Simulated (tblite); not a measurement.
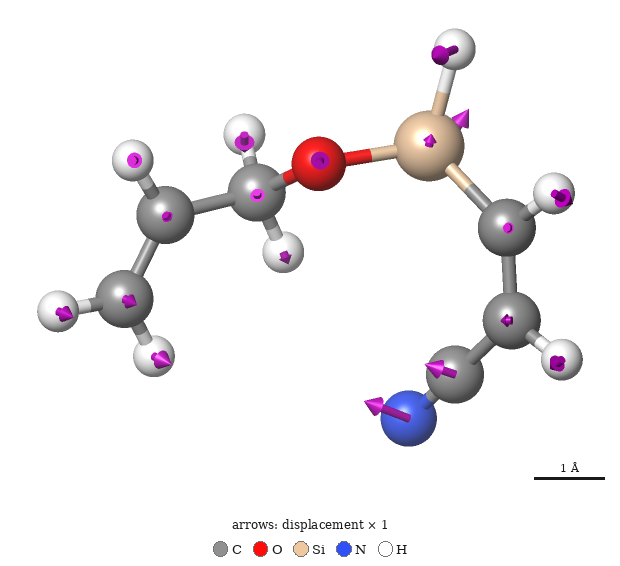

A relaxation of C6H9NOSi. The starting structure is drawn; purple arrows show the displacements, at their true length. The two geometries are superimposed by the best rigid fit.

Style: ball-and-stick. Shown face on.

Method: tblite, GFN2-xTB geometry optimisation, gas phase. 

Q: What did the optimiser do to the structure, and how much energy did it gain?

A: After 144 geometry steps the energy has fallen by 7.16 kcal/mol. The largest move after the best rigid fit is that of an H atom, 0.80 Å. By element the largest moves are H 0.80 Å, N 0.78 Å, C 0.49 Å, O 0.37 Å, Si 0.19 Å. Near-neighbour distances that change, for instance: C–Si 1.826 → 1.899 Å, O–Si 1.652 → 1.605 Å, H–Si 1.490 → 1.458 Å, C–C 1.344 → 1.319 Å. Bond angles that change, for instance: C–O–Si 118.7° → 136.6°, O–Si–H 108.7° → 99.5°, H–Si–H 108.1° → 114.7°. Groups turn about C–Si by about 35°, O–Si by about 35°. The run took 0.92 s on 1 thread of Intel(R) Xeon(R) 6975P-C, on a shared host.
